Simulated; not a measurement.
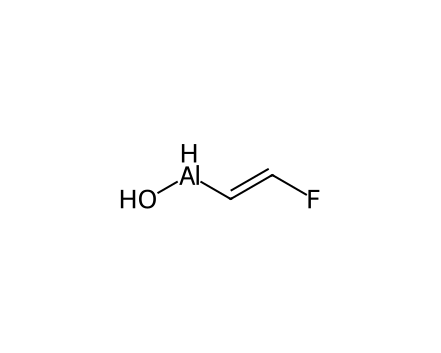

A structural formula.

Write the SMILES.

[OH][AlH]/[CH]=C/F

What is the molecular formula?

C2H4AlFO.

An optimisation with PBE0-D4/def2-TZVP gave a structure of which point group?

Cs. Other conformers may differ.

The parts below concern this one geometry. Atoms keep their numbers from picture to picture. The computed structure is the end point of a PBE0-D4/def2-TZVP optimisation.

Electronic properties

Properties computed with RKS PBE0-D4/def2-TZVPP.

Computed properties:

- HOMO energy (Kohn–Sham orbital): −7.81 eV
- LUMO energy (Kohn–Sham orbital): −1.12 eV
- HOMO–LUMO gap: 6.70 eV
- dispersion correction: −12.6 kJ/mol

Charges

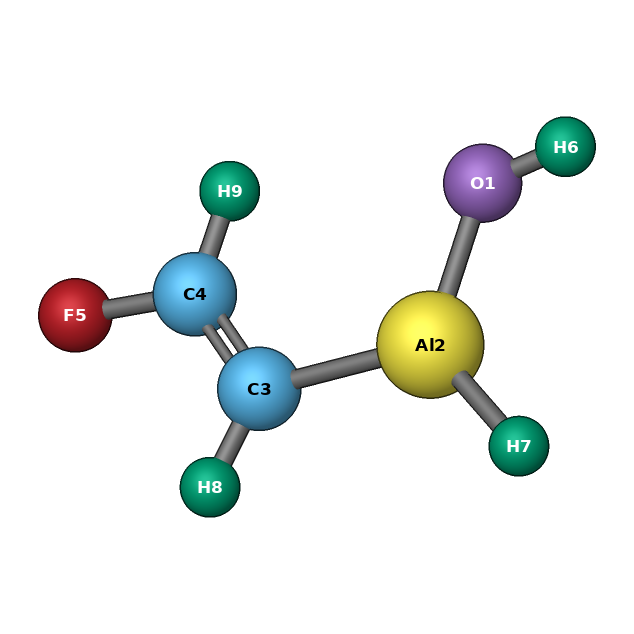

The questions are on Mulliken charges. Properties computed with RKS PBE-D4/def2-TZVPP.

Which atom carries the highest charge (most positive or least negative)?

Al2 (0.45 e).

And the lowest?

O1 (−0.38 e).

Give the Mulliken charges atom by atom.

```
atom  value (e)
  O1      −0.38
 Al2       0.45
  C3      −0.25
  C4       0.08
  F5      −0.15
  H6       0.17
  H7      −0.12
  H8       0.08
  H9       0.11
```

Vibrations

Harmonic vibrations computed with RKS PBE0-D4/def2-TZVP at a stationary point of the same level.

How many vibrational modes are there, and where do they lie?

21 modes: 96, 114, 181, 294, 356, 429, 503, 581, 685, 748, 850, 879, 995, 1106, 1189, 1364, 1665, 1939, 3162, 3194, 3969 cm⁻¹.

Mulliken values depend strongly on the basis set and can even reverse the polarity of a bond.

Wall times with 9 atoms in the input: PBE-D4/def2-TZVPP single point, 3 s; PBE0-D4/def2-TZVPP single point, 3.2 s; PBE0-D4/def2-TZVP relaxation, 31 s; PBE0-D4/def2-TZVP vibrational analysis, 2.4 min. They ran on 2 threads of Arm Neoverse V2. Launch command: `dft run in.yaml --threads 2 --pin off --events-out ev --progress --plain --max-ram 4352MiB`. Each time covers all that its run computed. The hosts were shared, and the program was a development build.
